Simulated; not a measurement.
## Single-point calculation of Nb

Nb (P6₃/mmc, 2 atoms in the cell), set up with DFT, PBEsol, all-electron datasets made for the crystal.

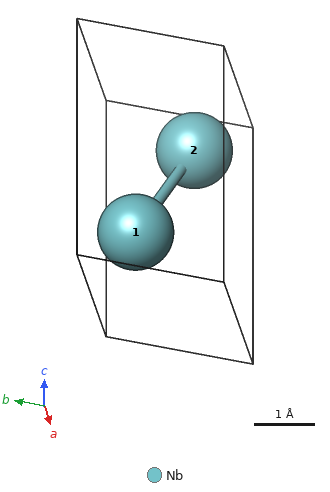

Figure 1. The input geometry (ball-and-stick view of the cell of the calculation, seen at an oblique angle; atoms are numbered from 1 in the order of the input). An atom can appear more than once, as a periodic image.

### Input
```yaml
crystal:
  lattice:
    - [2.6009904882, 0.0, 0.0]
    - [-1.3004952441, 2.2525238378, 0.0]
    - [0.0, 0.0, 4.6765386349]
  atoms:
    - { symbol: Nb, position: [0.3333333333, 0.6666666667, 0.25] }
    - { symbol: Nb, position: [0.6666666667, 0.3333333333, 0.75] }
kpoints:
  mp_grid: { grid: [17, 17, 9] }
scf:
  occupations: { method: fermi_dirac, width: 0.05 }
  max_iter: 2.5
hamiltonian:
  xc: pbesol
  pseudopotentials: { kind: all_electron, datasets: crystal }
output:
  forces: true
  stress: true
  eigenvalues: true
```

Run on 1 thread of Arm Neoverse V1, 112 GiB of memory available, shared host.

Command:
```bash
dft run input.yaml --threads 1 --pin off --max-ram 2048MiB --backend cpu --events-out ev --progress --plain --runs-dir out
```

### The program's output
```
Error: YAML parse error: error: line 13 column 13: invalid u64
  --> <input>:13:13
   |
11 | scf:
12 |   occupations: { method: fermi_dirac, width: 0.05 }
13 |   max_iter: 2.5
   |             ^ invalid u64
14 | hamiltonian:
15 |   xc: pbesol
   |
```

### What the run reported

```csv
quantity,value
outcome,refused by the program
space group (tolerance 0.01 Å),P6₃/mmc (194)
```

This input holds a deliberate fault: a value of the wrong type. The program refused the input: “YAML parse error: error: line 13 column 13: invalid u64 --> <input>:13:13 | 11 | scf: 12 | occupations: { method: fermi_dirac, width: 0.05 } 13 | max_iter: 2.5 | ^ invalid u64 14 | hamiltonian: 15 | xc: pbesol |”

Timing: the run behind this (2 atoms in its input) lasted 0.02 s of wall time on one thread of Arm Neoverse V1. The machine was shared with other jobs. The program was a development build.
